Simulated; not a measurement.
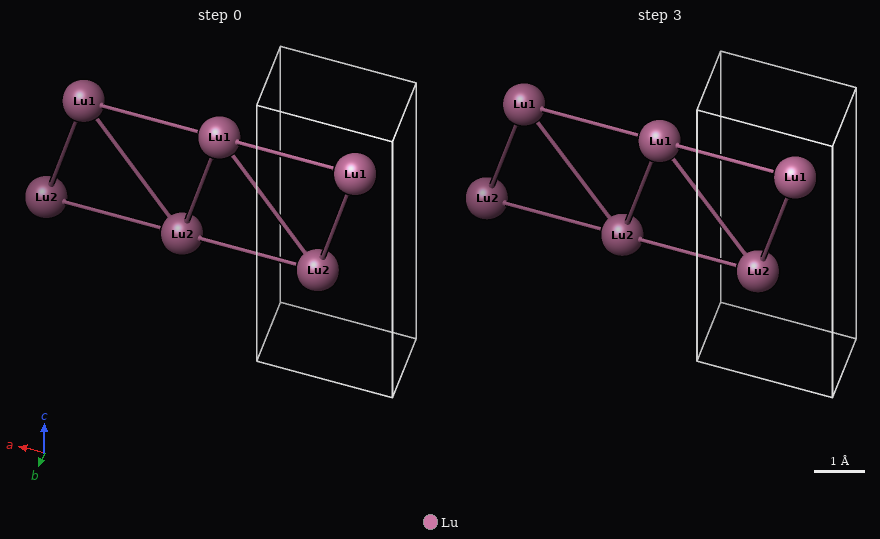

The structure of a crystal of Lu (built on the hcp type) before (left) and after (right) a relaxation, at one scale.

Style: ball-and-stick. Shown: the cell of the calculation, repeated 3 × 1 × 1 with one cell outlined, from a free direction.

Level of theory: DFT PBE, scalar-relativistic, plane waves, PAW. Settings: plane-wave cutoff 600 eV; k-point mesh 14 × 14 × 8; occupations gaussian; smearing width 0.05 eV; no spin polarisation; cell and atoms relaxed; force threshold 0.01 eV/Å; at most 60 steps.

Question: What changed between the two?

Answer: The energy falls by 3.1 meV per atom in 2 accepted moves (3 points after the start). All forces vanish by symmetry, so only the cell relaxes. Pressure: −0.92 GPa at the start and 0.00 GPa at the end. At 1 point the geometry stayed and the basis and grid were re-selected for the new cell (energy shift of less than 0.05 meV per atom at most each time). No atom moves by more than 0.005 Å relative to the cell. The drawn cell changes as follows: a = b 3.510 → 3.505 Å (−0.1 %), c 5.563 → 5.461 Å (−1.8 %); the volume changes by −2.1 %. Near-neighbour distances that change, for instance: Lu1–Lu2 3.442 → 3.399 Å, Lu1–Lu1 3.510 → 3.505 Å. The space group stays P6_3/mmc (No. 194).

Run time: a run of the PBE cell relaxation behind this (2 atoms in its input) took 49 s (wall time) on 2 threads (processor not recorded). The program was a development build.
